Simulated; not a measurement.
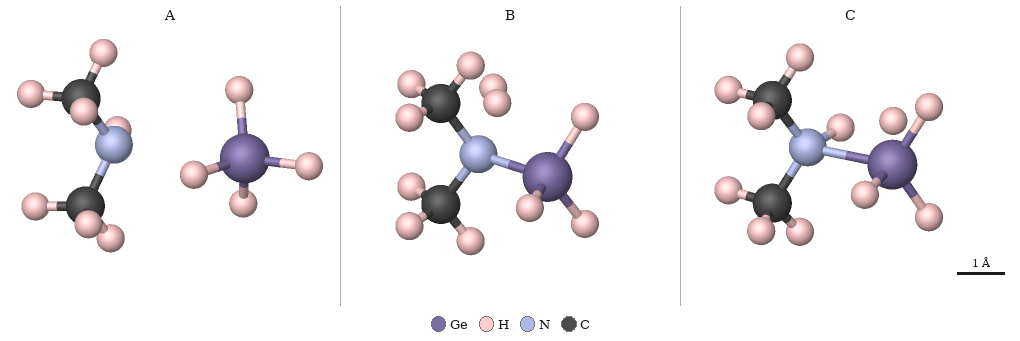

Three geometries of C₂H₁₁GeN: a saddle point and the two minima that it joins, in shuffled order. Style: ball-and-stick. Shown at a tilt. Sticks join atoms that are closer than about 1.2 times the sum of their covalent radii (a little more with hydrogen).

Stationary points at PBE0-D4/def2-TZVP, single-point energies with wB97X-V (def2-TZVPP where no basis is named). The energies are electronic, without zero-point or thermal terms, and both ends are the minima reached downhill from the saddle, with any fragments still in contact.

Question: Which frame is the transition state, what reaction does it lead through, and what barrier is to be expected?

Answer: Frame C is the saddle point. Counted by bonded pieces, A holds C₂H₇N + GeH₄ and B holds C₂H₉GeN + H₂. From A over the saddle to B, bonds form: Ge–N (3.08 → 1.99 → 1.84 Å), H–H (3.26 → 1.17 → 0.75 Å). Bonds break: Ge–H (1.53 → 2.12 → 4.48 Å), H–N (1.01 → 1.19 → 2.51 Å). The saddle has one imaginary mode, 1275i cm⁻¹. With wB97X-V the barrier is 208.9 kJ/mol from A and 173.4 kJ/mol from B, and B lies 35.5 kJ/mol above A.

Limits of the set-up: the start holds two separate molecules, 2.7 Å apart at their closest, whose relative position is a soft coordinate.

Wall times with 15 atoms in the input: wB97X-V/def2-TZVPP (3 runs), 5.5 to 6.5 s each; PBE0-D4/def2-TZVP vibrational analysis (3 runs), 2.5 to 2.6 min each. They ran on 8 threads of Arm Neoverse V2. Launch command: `dft run in.yaml --threads 8 --pin off --events-out ev --progress --plain --max-ram 19148MiB`. Each time covers all that its run computed. The hosts were shared, and the program was a development build.
